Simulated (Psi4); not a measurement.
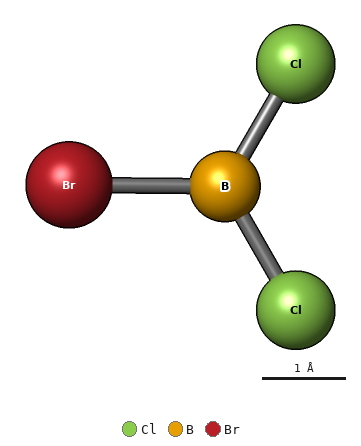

Fig. 1: The structure as given in the input (ball-and-stick view, seen on its broad side). Bond lengths as drawn: B–Br 1.90 Å and B–Cl 1.73 Å.

Single-point calculation of BBrCl$_{2}$ (charge +1)

The run: single-point calculation of BBrCl$_{2}$, charge +1, multiplicity 2. Method and program: HF/3-21G, UHF (Psi4 1.11).

The run did not end well. The geometry is that of the parent species in another charge or spin state. The geometry comes from this level: PBE0-D4/def2-TZVP.

**Input (calc.dat)**
```
memory 1600 MB

molecule {
  1 2
  Cl     0.582100     0.666000     1.510800
  B      0.037200    -0.038100     0.022100
  Cl     0.444300    -1.679200    -0.365600
  Br    -1.008100     0.991100    -1.187600
  symmetry c1
  no_reorient
  no_com
}

set {
  basis 3-21G
  reference uhf
  puream true
  e_convergence 1e-09
  d_convergence 1e-06
  scf_type pk
  maxiter 100
  mom_start 5
}

energy("scf")
```

Command:
```bash
psi4 calc.dat calc.out -n 1
```

**What the program printed**
```
Psi4 1.11 release

   => Loading Basis Set <=

    Name: 3-21G
    Role: ORBITAL
    Keyword: BASIS

         ---------------------------------------------------------
                                   SCF
                              UHF Reference
                        1 Threads,   1525 MiB Core
         ---------------------------------------------------------

  ==> Geometry <==

    Molecular point group: c1
    Full point group: C1

    Geometry (in Angstrom), charge = 1, multiplicity = 2:

       Center              X                  Y                   Z               Mass
    ------------   -----------------  -----------------  -----------------  -----------------
         CL           0.582100000000     0.666000000000     1.510800000000    34.968852682000
         B            0.037200000000    -0.038100000000     0.022100000000    11.009305360000
         CL           0.444300000000    -1.679200000000    -0.365600000000    34.968852682000
         BR          -1.008100000000     0.991100000000    -1.187600000000    78.918337600000

  Running in c1 symmetry.

  Rotational constants: A =      0.10663  B =      0.05134  C =      0.03466 [cm^-1]
  Rotational constants: A =   3196.72396  B =   1539.19905  C =   1039.00188 [MHz]
  Nuclear repulsion =  351.409229119585689

  Charge       = 1
  Multiplicity = 2
  Electrons    = 73
  Nalpha       = 37
  Nbeta        = 36

  ==> Algorithm <==

  SCF Algorithm Type is PK.
  DIIS enabled.
  MOM enabled.
  Fractional occupation disabled.
  Guess Type is SAD.
  Energy threshold   = 1.00e-09
  Density threshold  = 1.00e-06
  Integral threshold = 1.00e-12

  ==> Primary Basis <==

  Basis Set: 3-21G
    Blend: 3-21G
    Number of shells: 29
    Number of basis functions: 57
    Number of Cartesian functions: 58
    Spherical Harmonics?: true
    Max angular momentum: 2

  ==> Integral Setup <==

  Using in-core PK algorithm.
   Calculation information:
      Number of atoms:                   4
      Number of AO shells:              29
      Number of primitives:             63
      Number of atomic orbitals:        58
      Number of basis functions:        57

      Integral cutoff                 1.00e-12
      Number of threads:                 1

  Performing in-core PK
  Using 2734062 doubles for integral storage.
  We computed 72230 shell quartets total.
  Whereas there are 94830 unique shell quartets.

  ==> DiskJK: Disk-Based J/K Matrices <==

    J tasked:                  Yes
    K tasked:                  Yes
    wK tasked:                  No
    Memory [MiB]:             1144
    Schwarz Cutoff:          1E-12

  Minimum eigenvalue in the overlap matrix is 1.6929412163E-02.
  Reciprocal condition number of the overlap matrix is 4.7359713266E-03.
    Using symmetric orthogonalization.

  ==> Pre-Iterations <==

  SCF Guess: Superposition of Atomic Densities via on-the-fly atomic UHF (no occupation information).

   -------------------------
    Irrep   Nso     Nmo
   -------------------------
     A         57      57
   -------------------------
    Total      57      57
   -------------------------

  ==> Iterations <==

                        Total Energy        Delta E     RMS |[F,P]|

   @UHF iter SAD: -3497.77801750866365   -3.49778e+03   0.00000e+00
   @UHF iter   1: -3498.71467738163983   -9.36660e-01   7.90433e-03 DIIS/ADIIS
   @UHF iter   2: -3498.80265189999409   -8.79745e-02   4.53081e-03 DIIS/ADIIS
   @UHF iter   3: -3498.84817238331743   -4.55205e-02   6.11637e-04 DIIS/ADIIS
   @UHF iter   4: -3498.85431455978187   -6.14218e-03   6.83650e-04 DIIS/ADIIS
   @UHF iter   5: -3498.85618624233666   -1.87168e-03   6.73139e-04 DIIS/ADIIS/MOM
   @UHF iter   6: -3498.85703342494662   -8.47183e-04   6.84728e-04 DIIS/ADIIS/MOM
   @UHF iter   7: -3498.48532509167399    3.71708e-01   4.01414e-03 DIIS/ADIIS/MOM
   @UHF iter   8: -3498.48659608145636   -1.27099e-03   3.99876e-03 DIIS/ADIIS/MOM
   @UHF iter   9: -3498.48468291779363    1.91316e-03   4.03435e-03 DIIS/ADIIS/MOM
[... 81 lines of further cycles ...]
   @UHF iter  91: -3121.73791523637919    1.59471e+00   7.14065e-03 DIIS/ADIIS/MOM
   @UHF iter  92: -3136.39530982775113   -1.46574e+01   8.22447e-03 DIIS/ADIIS/MOM
   @UHF iter  93: -3136.32138562851105    7.39242e-02   8.16165e-03 DIIS/ADIIS/MOM
   @UHF iter  94: -3136.28105881323472    4.03268e-02   7.82237e-03 DIIS/ADIIS/MOM
   @UHF iter  95: -3137.00964252773383   -7.28584e-01   6.49575e-03 DIIS/ADIIS/MOM
   @UHF iter  96: -3136.27413060415529    7.35512e-01   7.33998e-03 DIIS/ADIIS/MOM
   @UHF iter  97: -3135.94941872099525    3.24712e-01   7.76572e-03 DIIS/ADIIS/MOM
   @UHF iter  98: -3139.72943859471616   -3.78002e+00   8.57466e-03 DIIS/ADIIS/MOM
   @UHF iter  99: -3151.73375569696282   -1.20043e+01   8.69403e-03 DIIS/ADIIS/MOM
   @UHF iter 100: -3197.82409095988214   -4.60903e+01   2.71691e-02 DIIS/ADIIS/MOM

PsiException: Could not converge SCF iterations in 100 iterations.

  Failed to converge.

psi4.driver.p4util.exceptions.SCFConvergenceError: Could not converge SCF iterations in 100 iterations.

Printing out the relevant lines from the Psithon --> Python processed input file:
    core.set_global_option("E_CONVERGENCE", 1e-09)
    core.set_global_option("D_CONVERGENCE", 1e-06)
    core.set_global_option("SCF_TYPE", "pk")
    core.set_global_option("MAXITER", 100)
    core.set_global_option("MOM_START", 5)
--> energy("scf")

!-------------------------------------------------------!
!                                                       !
!  Could not converge SCF iterations in 100 iterations. !
!                                                       !
!-------------------------------------------------------!

    Psi4 run time: 0:00:02.88
```

**Outcome**

```tsv
quantity	value
outcome	not converged
hardware	1 thread of AMD EPYC (Zen 3), 64 GiB of memory available, shared host
wall time	4.5 s
peak memory	0.21 GiB
```

**Diagnosis**

The run did not converge: “Could not converge SCF iterations in 100 iterations.” Its last values are not results. The record of the run, not the program, notes: occupations held by overlap or a lasting level shift; may not be the lowest state.
